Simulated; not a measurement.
# Molecular dynamics of GeH₅ClO (part 1 of 3)

System: GeH₅ClO.
Method: RHF/def2-SVP.

It belongs to a series of runs on one base structure; here: dynamics from the highest image of the converged band. Figures and captions count atoms from 1; the log counts them from 0 in places.

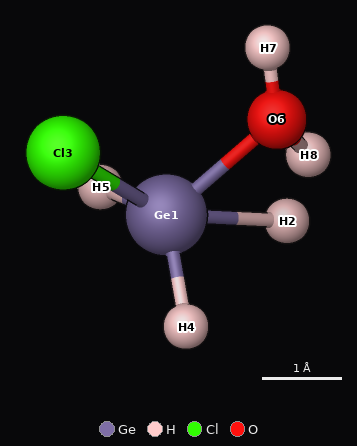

Figure 1. The starting structure (ball-and-stick view, seen at a tilt; atoms are numbered from 1 in the order of the input). Sticks mark near contacts.

### The input
```yaml
crystal:
  periodic: [false, false, false]
  atoms:
    - { symbol: Ge, position_ang: [0.159341, 0.199426, -0.05894] }
    - { symbol: H, position_ang: [-0.677269, 0.505344, 1.654085] }
    - { symbol: Cl, position_ang: [1.79784, 0.169041, -1.570795] }
    - { symbol: H, position_ang: [-0.892894, 1.036166, -0.750749] }
    - { symbol: H, position_ang: [0.013047, -1.286247, 0.197201] }
    - { symbol: O, position_ang: [1.235785, 1.188475, 1.17443] }
    - { symbol: H, position_ang: [2.161718, 1.040314, 1.338767] }
    - { symbol: H, position_ang: [0.33323, 0.936279, 1.814801] }
basis:
  gaussian: { orbitals: def2-SVP }
hamiltonian:
  xc: hf
md:
  timestep: 0.5
  n_steps: 165
  ensemble: nve
  temperature: 100.0
  initial_velocities: maxwell_boltzmann
  seed: 9234
```

Launch command:
```bash
dft run input.yaml --threads 1 --pin off --max-ram 2048MiB --backend cpu --events-out ev --progress --plain --runs-dir out
```

### Log
```
Engine: dft, x86_64-unknown-linux-gnu
Functional definition: HF
  exchange = exact_x
  correlation = 0
926 factors; integrals over basis functions are off by at most 3.2e-4 eV
mean field evaluation 1: about -71077.1351 eV, gradient 2.9e1 eV
mean field evaluation 2: about -71077.1670 eV, gradient 2.9e1 eV
mean field evaluation 4: about -71079.1268 eV, gradient 2.6e0 eV
mean field evaluation 8: about -71079.1502 eV, gradient 9.0e-5 eV
mean field -71079.15018708 eV, -2612.1105901967 hartree, gradient 2.0e-5 eV, S^2 0.000000; 0 other end points of the search recorded, 0 dependent functions left out
the calculation of the forces begins
reference -71079.15018708 eV, -2612.1105901967 hartree; 31, 31 occupied and 58, 58 virtual orbitals, 926 factors
md step     0: t =     0.00 fs  T =   100.0 K  F+E_penalty+E_count = -71079.15018708 eV  E_kin = 0.077556 eV  conserved = -71079.07263108 eV  (33 SCF iters)
these checks for a lower state are left out or cut short: starts, cluster_reference, orbital_swaps, neighbouring_geometries, increment
926 factors; integrals over basis functions are off by at most 3.2e-4 eV
mean field evaluation 16: about -71079.1485 eV, gradient 2.1e-3 eV
mean field -71079.14854581 eV, -2612.1105298813 hartree, gradient 3.1e-5 eV, S^2 0.000000; 0 other end points of the search recorded, 0 dependent functions left out
the calculation of the forces begins
reference -71079.14854581 eV, -2612.1105298813 hartree; 31, 31 occupied and 58, 58 virtual orbitals, 926 factors
md step     1: t =     0.50 fs  T =    98.0 K  F+E_penalty+E_count = -71079.14854581 eV  E_kin = 0.075967 eV  conserved = -71079.07257832 eV  (36 SCF iters)
[... from here on the SCF iterations and repeated set-up lines of each step are left out, up to the last step ...]
md step     2: t =     1.00 fs  T =    92.1 K  F+E_penalty+E_count = -71079.14391440 eV  E_kin = 0.071463 eV  conserved = -71079.07245153 eV  (36 SCF iters)
md step     3: t =     1.50 fs  T =    85.0 K  F+E_penalty+E_count = -71079.13821705 eV  E_kin = 0.065897 eV  conserved = -71079.07232052 eV  (35 SCF iters)
md step     4: t =     2.00 fs  T =    78.9 K  F+E_penalty+E_count = -71079.13344379 eV  E_kin = 0.061185 eV  conserved = -71079.07225900 eV  (35 SCF iters)
md step     5: t =     2.50 fs  T =    75.1 K  F+E_penalty+E_count = -71079.13055132 eV  E_kin = 0.058262 eV  conserved = -71079.07228888 eV  (35 SCF iters)
md step     6: t =     3.00 fs  T =    73.2 K  F+E_penalty+E_count = -71079.12912942 eV  E_kin = 0.056764 eV  conserved = -71079.07236510 eV  (36 SCF iters)
md step     7: t =     3.50 fs  T =    71.8 K  F+E_penalty+E_count = -71079.12806428 eV  E_kin = 0.055651 eV  conserved = -71079.07241377 eV  (35 SCF iters)
md step     8: t =     4.00 fs  T =    70.0 K  F+E_penalty+E_count = -71079.12664728 eV  E_kin = 0.054261 eV  conserved = -71079.07238673 eV  (34 SCF iters)
md step     9: t =     4.50 fs  T =    68.4 K  F+E_penalty+E_count = -71079.12531829 eV  E_kin = 0.053031 eV  conserved = -71079.07228772 eV  (35 SCF iters)
md step    10: t =     5.00 fs  T =    68.9 K  F+E_penalty+E_count = -71079.12563223 eV  E_kin = 0.053472 eV  conserved = -71079.07216069 eV  (34 SCF iters)
md step    11: t =     5.50 fs  T =    74.2 K  F+E_penalty+E_count = -71079.12959915 eV  E_kin = 0.057537 eV  conserved = -71079.07206185 eV  (35 SCF iters)
md step    12: t =     6.00 fs  T =    86.1 K  F+E_penalty+E_count = -71079.13882174 eV  E_kin = 0.066786 eV  conserved = -71079.07203561 eV  (34 SCF iters)
md step    13: t =     6.50 fs  T =   105.4 K  F+E_penalty+E_count = -71079.15381175 eV  E_kin = 0.081709 eV  conserved = -71079.07210290 eV  (35 SCF iters)
md step    14: t =     7.00 fs  T =   130.8 K  F+E_penalty+E_count = -71079.17369106 eV  E_kin = 0.101433 eV  conserved = -71079.07225839 eV  (35 SCF iters)
md step    15: t =     7.50 fs  T =   159.7 K  F+E_penalty+E_count = -71079.19633143 eV  E_kin = 0.123859 eV  conserved = -71079.07247260 eV  (34 SCF iters)
md step    16: t =     8.00 fs  T =   188.5 K  F+E_penalty+E_count = -71079.21889387 eV  E_kin = 0.146198 eV  conserved = -71079.07269543 eV  (34 SCF iters)
md step    17: t =     8.50 fs  T =   213.8 K  F+E_penalty+E_count = -71079.23868481 eV  E_kin = 0.165826 eV  conserved = -71079.07285846 eV  (34 SCF iters)
md step    18: t =     9.00 fs  T =   233.8 K  F+E_penalty+E_count = -71079.25424009 eV  E_kin = 0.181360 eV  conserved = -71079.07288006 eV  (32 SCF iters)
md step    19: t =     9.50 fs  T =   249.9 K  F+E_penalty+E_count = -71079.26650126 eV  E_kin = 0.193813 eV  conserved = -71079.07268829 eV  (34 SCF iters)
md step    20: t =    10.00 fs  T =   267.4 K  F+E_penalty+E_count = -71079.27966306 eV  E_kin = 0.207370 eV  conserved = -71079.07229268 eV  (33 SCF iters)
md step    21: t =    10.50 fs  T =   295.0 K  F+E_penalty+E_count = -71079.30063891 eV  E_kin = 0.228756 eV  conserved = -71079.07188268 eV  (34 SCF iters)
md step    22: t =    11.00 fs  T =   340.6 K  F+E_penalty+E_count = -71079.33595363 eV  E_kin = 0.264160 eV  conserved = -71079.07179366 eV  (33 SCF iters)
md step    23: t =    11.50 fs  T =   405.7 K  F+E_penalty+E_count = -71079.38684539 eV  E_kin = 0.314611 eV  conserved = -71079.07223451 eV  (34 SCF iters)
md step    24: t =    12.00 fs  T =   481.6 K  F+E_penalty+E_count = -71079.44650544 eV  E_kin = 0.373487 eV  conserved = -71079.07301892 eV  (34 SCF iters)
md step    25: t =    12.50 fs  T =   553.6 K  F+E_penalty+E_count = -71079.50302125 eV  E_kin = 0.429340 eV  conserved = -71079.07368084 eV  (34 SCF iters)
md step    26: t =    13.00 fs  T =   609.1 K  F+E_penalty+E_count = -71079.54628816 eV  E_kin = 0.472419 eV  conserved = -71079.07386921 eV  (34 SCF iters)
md step    27: t =    13.50 fs  T =   644.4 K  F+E_penalty+E_count = -71079.57332441 eV  E_kin = 0.499752 eV  conserved = -71079.07357195 eV  (33 SCF iters)
md step    28: t =    14.00 fs  T =   664.8 K  F+E_penalty+E_count = -71079.58865481 eV  E_kin = 0.515631 eV  conserved = -71079.07302383 eV  (34 SCF iters)
md step    29: t =    14.50 fs  T =   681.3 K  F+E_penalty+E_count = -71079.60087346 eV  E_kin = 0.528366 eV  conserved = -71079.07250719 eV  (34 SCF iters)
md step    30: t =    15.00 fs  T =   704.1 K  F+E_penalty+E_count = -71079.61827723 eV  E_kin = 0.546052 eV  conserved = -71079.07222505 eV  (34 SCF iters)
md step    31: t =    15.50 fs  T =   739.2 K  F+E_penalty+E_count = -71079.64558937 eV  E_kin = 0.573322 eV  conserved = -71079.07226784 eV  (33 SCF iters)
md step    32: t =    16.00 fs  T =   786.3 K  F+E_penalty+E_count = -71079.68242160 eV  E_kin = 0.609797 eV  conserved = -71079.07262450 eV  (34 SCF iters)
md step    33: t =    16.50 fs  T =   838.4 K  F+E_penalty+E_count = -71079.72340623 eV  E_kin = 0.650213 eV  conserved = -71079.07319317 eV  (33 SCF iters)
md step    34: t =    17.00 fs  T =   884.6 K  F+E_penalty+E_count = -71079.75986326 eV  E_kin = 0.686086 eV  conserved = -71079.07377740 eV  (33 SCF iters)
md step    35: t =    17.50 fs  T =   914.1 K  F+E_penalty+E_count = -71079.78301851 eV  E_kin = 0.708932 eV  conserved = -71079.07408614 eV  (33 SCF iters)
md step    36: t =    18.00 fs  T =   921.6 K  F+E_penalty+E_count = -71079.78856095 eV  E_kin = 0.714732 eV  conserved = -71079.07382886 eV  (33 SCF iters)
md step    37: t =    18.50 fs  T =   912.8 K  F+E_penalty+E_count = -71079.78088496 eV  E_kin = 0.707912 eV  conserved = -71079.07297258 eV  (33 SCF iters)
md step    38: t =    19.00 fs  T =   904.1 K  F+E_penalty+E_count = -71079.77315226 eV  E_kin = 0.701154 eV  conserved = -71079.07199812 eV  (32 SCF iters)
md step    39: t =    19.50 fs  T =   913.2 K  F+E_penalty+E_count = -71079.77989859 eV  E_kin = 0.708223 eV  conserved = -71079.07167544 eV  (34 SCF iters)
md step    40: t =    20.00 fs  T =   945.9 K  F+E_penalty+E_count = -71079.80592740 eV  E_kin = 0.733623 eV  conserved = -71079.07230436 eV  (33 SCF iters)
md step    41: t =    20.50 fs  T =   991.2 K  F+E_penalty+E_count = -71079.84210190 eV  E_kin = 0.768752 eV  conserved = -71079.07334994 eV  (33 SCF iters)
md step    42: t =    21.00 fs  T =  1030.1 K  F+E_penalty+E_count = -71079.87294698 eV  E_kin = 0.798917 eV  conserved = -71079.07402995 eV  (33 SCF iters)
md step    43: t =    21.50 fs  T =  1049.6 K  F+E_penalty+E_count = -71079.88805907 eV  E_kin = 0.814034 eV  conserved = -71079.07402497 eV  (34 SCF iters)
md step    44: t =    22.00 fs  T =  1049.2 K  F+E_penalty+E_count = -71079.88721677 eV  E_kin = 0.813685 eV  conserved = -71079.07353217 eV  (34 SCF iters)
md step    45: t =    22.50 fs  T =  1037.8 K  F+E_penalty+E_count = -71079.87781654 eV  E_kin = 0.804896 eV  conserved = -71079.07292082 eV  (34 SCF iters)
md step    46: t =    23.00 fs  T =  1027.4 K  F+E_penalty+E_count = -71079.86931678 eV  E_kin = 0.796842 eV  conserved = -71079.07247499 eV  (34 SCF iters)
md step    47: t =    23.50 fs  T =  1026.8 K  F+E_penalty+E_count = -71079.86867364 eV  E_kin = 0.796341 eV  conserved = -71079.07233273 eV  (33 SCF iters)
md step    48: t =    24.00 fs  T =  1038.5 K  F+E_penalty+E_count = -71079.87797385 eV  E_kin = 0.805453 eV  conserved = -71079.07252081 eV  (35 SCF iters)
md step    49: t =    24.50 fs  T =  1058.6 K  F+E_penalty+E_count = -71079.89395161 eV  E_kin = 0.820971 eV  conserved = -71079.07298016 eV  (34 SCF iters)
md step    50: t =    25.00 fs  T =  1077.3 K  F+E_penalty+E_count = -71079.90903189 eV  E_kin = 0.835476 eV  conserved = -71079.07355554 eV  (35 SCF iters)
md step    51: t =    25.50 fs  T =  1083.2 K  F+E_penalty+E_count = -71079.91402574 eV  E_kin = 0.840064 eV  conserved = -71079.07396175 eV  (33 SCF iters)
md step    52: t =    26.00 fs  T =  1068.8 K  F+E_penalty+E_count = -71079.90274087 eV  E_kin = 0.828900 eV  conserved = -71079.07384054 eV  (33 SCF iters)
md step    53: t =    26.50 fs  T =  1037.2 K  F+E_penalty+E_count = -71079.87739310 eV  E_kin = 0.804386 eV  conserved = -71079.07300706 eV  (33 SCF iters)
md step    54: t =    27.00 fs  T =  1004.5 K  F+E_penalty+E_count = -71079.85085434 eV  E_kin = 0.779021 eV  conserved = -71079.07183315 eV  (34 SCF iters)
md step    55: t =    27.50 fs  T =   992.2 K  F+E_penalty+E_count = -71079.84066797 eV  E_kin = 0.769480 eV  conserved = -71079.07118803 eV  (34 SCF iters)
md step    56: t =    28.00 fs  T =  1011.8 K  F+E_penalty+E_count = -71079.85635229 eV  E_kin = 0.784719 eV  conserved = -71079.07163283 eV  (33 SCF iters)
md step    57: t =    28.50 fs  T =  1055.7 K  F+E_penalty+E_count = -71079.89149174 eV  E_kin = 0.818741 eV  conserved = -71079.07275094 eV  (34 SCF iters)
md step    58: t =    29.00 fs  T =  1103.7 K  F+E_penalty+E_count = -71079.92963755 eV  E_kin = 0.856015 eV  conserved = -71079.07362291 eV  (35 SCF iters)
md step    59: t =    29.50 fs  T =  1139.6 K  F+E_penalty+E_count = -71079.95758470 eV  E_kin = 0.883839 eV  conserved = -71079.07374525 eV  (34 SCF iters)
md step    60: t =    30.00 fs  T =  1160.3 K  F+E_penalty+E_count = -71079.97316538 eV  E_kin = 0.899906 eV  conserved = -71079.07325911 eV  (34 SCF iters)
md step    61: t =    30.50 fs  T =  1174.7 K  F+E_penalty+E_count = -71079.98364814 eV  E_kin = 0.911062 eV  conserved = -71079.07258598 eV  (34 SCF iters)
md step    62: t =    31.00 fs  T =  1195.8 K  F+E_penalty+E_count = -71079.99950886 eV  E_kin = 0.927424 eV  conserved = -71079.07208525 eV  (35 SCF iters)
md step    63: t =    31.50 fs  T =  1233.6 K  F+E_penalty+E_count = -71080.02871618 eV  E_kin = 0.956763 eV  conserved = -71079.07195307 eV  (34 SCF iters)
md step    64: t =    32.00 fs  T =  1290.9 K  F+E_penalty+E_count = -71080.07344509 eV  E_kin = 1.001206 eV  conserved = -71079.07223937 eV  (34 SCF iters)
md step    65: t =    32.50 fs  T =  1361.9 K  F+E_penalty+E_count = -71080.12913180 eV  E_kin = 1.056239 eV  conserved = -71079.07289278 eV  (34 SCF iters)
md step    66: t =    33.00 fs  T =  1433.4 K  F+E_penalty+E_count = -71080.18543181 eV  E_kin = 1.111698 eV  conserved = -71079.07373394 eV  (34 SCF iters)
md step    67: t =    33.50 fs  T =  1489.0 K  F+E_penalty+E_count = -71080.22925897 eV  E_kin = 1.154827 eV  conserved = -71079.07443231 eV  (35 SCF iters)
md step    68: t =    34.00 fs  T =  1515.9 K  F+E_penalty+E_count = -71080.25017839 eV  E_kin = 1.175635 eV  conserved = -71079.07454326 eV  (35 SCF iters)
md step    69: t =    34.50 fs  T =  1513.0 K  F+E_penalty+E_count = -71080.24719911 eV  E_kin = 1.173432 eV  conserved = -71079.07376688 eV  (34 SCF iters)
md step    70: t =    35.00 fs  T =  1496.2 K  F+E_penalty+E_count = -71080.23281058 eV  E_kin = 1.160425 eV  conserved = -71079.07238536 eV  (35 SCF iters)
md step    71: t =    35.50 fs  T =  1491.5 K  F+E_penalty+E_count = -71080.22812122 eV  E_kin = 1.156774 eV  conserved = -71079.07134764 eV  (35 SCF iters)
md step    72: t =    36.00 fs  T =  1517.9 K  F+E_penalty+E_count = -71080.24870607 eV  E_kin = 1.177224 eV  conserved = -71079.07148176 eV  (35 SCF iters)
md step    73: t =    36.50 fs  T =  1573.2 K  F+E_penalty+E_count = -71080.29268611 eV  E_kin = 1.220101 eV  conserved = -71079.07258501 eV  (34 SCF iters)
md step    74: t =    37.00 fs  T =  1637.3 K  F+E_penalty+E_count = -71080.34353390 eV  E_kin = 1.269841 eV  conserved = -71079.07369253 eV  (35 SCF iters)
md step    75: t =    37.50 fs  T =  1689.0 K  F+E_penalty+E_count = -71080.38402716 eV  E_kin = 1.309925 eV  conserved = -71079.07410184 eV  (34 SCF iters)
md step    76: t =    38.00 fs  T =  1719.1 K  F+E_penalty+E_count = -71080.40707441 eV  E_kin = 1.333273 eV  conserved = -71079.07380190 eV  (34 SCF iters)
md step    77: t =    38.50 fs  T =  1732.2 K  F+E_penalty+E_count = -71080.41658207 eV  E_kin = 1.343416 eV  conserved = -71079.07316641 eV  (35 SCF iters)
md step    78: t =    39.00 fs  T =  1740.1 K  F+E_penalty+E_count = -71080.42208890 eV  E_kin = 1.349515 eV  conserved = -71079.07257363 eV  (35 SCF iters)
md step    79: t =    39.50 fs  T =  1754.3 K  F+E_penalty+E_count = -71080.43280838 eV  E_kin = 1.360548 eV  conserved = -71079.07226055 eV  (34 SCF iters)
md step    80: t =    40.00 fs  T =  1781.1 K  F+E_penalty+E_count = -71080.45365999 eV  E_kin = 1.381329 eV  conserved = -71079.07233051 eV  (34 SCF iters)
md step    81: t =    40.50 fs  T =  1818.9 K  F+E_penalty+E_count = -71080.48348224 eV  E_kin = 1.410703 eV  conserved = -71079.07277923 eV  (35 SCF iters)
md step    82: t =    41.00 fs  T =  1858.9 K  F+E_penalty+E_count = -71080.51515235 eV  E_kin = 1.441671 eV  conserved = -71079.07348119 eV  (35 SCF iters)
md step    83: t =    41.50 fs  T =  1887.3 K  F+E_penalty+E_count = -71080.53782096 eV  E_kin = 1.463679 eV  conserved = -71079.07414193 eV  (35 SCF iters)
md step    84: t =    42.00 fs  T =  1892.1 K  F+E_penalty+E_count = -71080.54176661 eV  E_kin = 1.467445 eV  conserved = -71079.07432207 eV  (35 SCF iters)
md step    85: t =    42.50 fs  T =  1871.5 K  F+E_penalty+E_count = -71080.52515695 eV  E_kin = 1.451486 eV  conserved = -71079.07367126 eV  (35 SCF iters)
md step    86: t =    43.00 fs  T =  1839.1 K  F+E_penalty+E_count = -71080.49876698 eV  E_kin = 1.426366 eV  conserved = -71079.07240064 eV  (35 SCF iters)
md step    87: t =    43.50 fs  T =  1819.0 K  F+E_penalty+E_count = -71080.48212249 eV  E_kin = 1.410705 eV  conserved = -71079.07141738 eV  (35 SCF iters)
md step    88: t =    44.00 fs  T =  1828.8 K  F+E_penalty+E_count = -71080.48992046 eV  E_kin = 1.418358 eV  conserved = -71079.07156207 eV  (34 SCF iters)
md step    89: t =    44.50 fs  T =  1866.2 K  F+E_penalty+E_count = -71080.51998971 eV  E_kin = 1.447344 eV  conserved = -71079.07264530 eV  (35 SCF iters)
md step    90: t =    45.00 fs  T =  1911.2 K  F+E_penalty+E_count = -71080.55596683 eV  E_kin = 1.482274 eV  conserved = -71079.07369297 eV  (35 SCF iters)
md step    91: t =    45.50 fs  T =  1943.6 K  F+E_penalty+E_count = -71080.58138714 eV  E_kin = 1.507376 eV  conserved = -71079.07401083 eV  (35 SCF iters)
md step    92: t =    46.00 fs  T =  1955.7 K  F+E_penalty+E_count = -71080.59038401 eV  E_kin = 1.516750 eV  conserved = -71079.07363411 eV  (35 SCF iters)
md step    93: t =    46.50 fs  T =  1953.4 K  F+E_penalty+E_count = -71080.58796274 eV  E_kin = 1.514992 eV  conserved = -71079.07297117 eV  (35 SCF iters)
md step    94: t =    47.00 fs  T =  1949.2 K  F+E_penalty+E_count = -71080.58410933 eV  E_kin = 1.511705 eV  conserved = -71079.07240456 eV  (34 SCF iters)
md step    95: t =    47.50 fs  T =  1954.2 K  F+E_penalty+E_count = -71080.58774559 eV  E_kin = 1.515598 eV  conserved = -71079.07214735 eV  (34 SCF iters)
md step    96: t =    48.00 fs  T =  1973.8 K  F+E_penalty+E_count = -71080.60310175 eV  E_kin = 1.530836 eV  conserved = -71079.07226527 eV  (34 SCF iters)
```

Timing: the run behind this (8 atoms in its input) needed 6.3 min of wall time on one thread of Intel Xeon Platinum 8259CL (Skylake/Cascade Lake), with a peak memory of 0.19 GiB. The host was shared, and the program was a development build.
